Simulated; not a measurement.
# Monte Carlo simulation of the spins in a free-standing Mn layer

A single flat layer of Mn atoms on a square lattice, 2.41 Å apart. Classical Heisenberg spins (768 of them), simulated by Monte Carlo with exchange couplings computed with PBE.

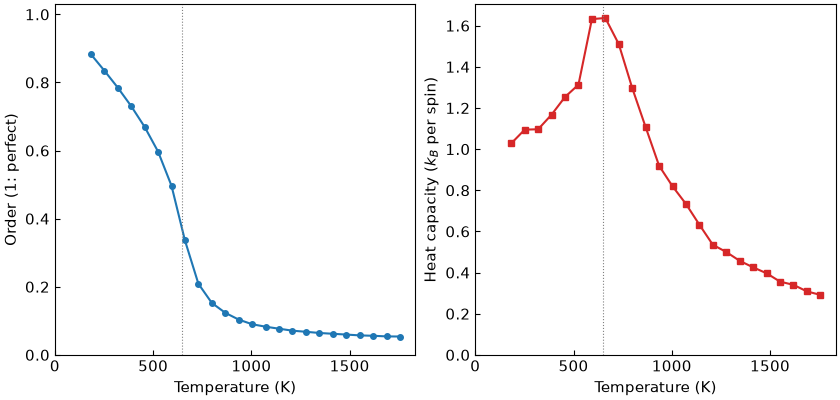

The heat capacity peaks near 649 K, where the antiferromagnetic order breaks down; the grid of temperatures makes this uncertain by some 68 K. Mean-field theory with the same couplings puts the transition at 1530 K, about 140 % higher, because it leaves out the fluctuations of neighbouring spins. Couplings and temperature belong to the order that was computed; the real material may order differently. Above the peak a little order remains because the simulated piece of crystal is finite, and the scatter of the points is statistical. Towards low temperature the heat capacity tends to one k_B per spin, not to zero: the spins are classical vectors. In a single layer without magnetic anisotropy thermal spin waves destroy long-range order at any temperature above zero, so this crossover belongs to the finite simulation cell.

This is a model lattice, made to study magnetism, not a known crystal.

Cost of the run (SCF, exchange couplings and bands, from a saved state, PBE, spin-polarised, Mn, 2 atoms, k-mesh 9×18×1, cutoff 420 eV): 4.5 min of wall time on 4 threads of Arm Neoverse V1, shared host. The earlier runs whose files it reads are not counted.
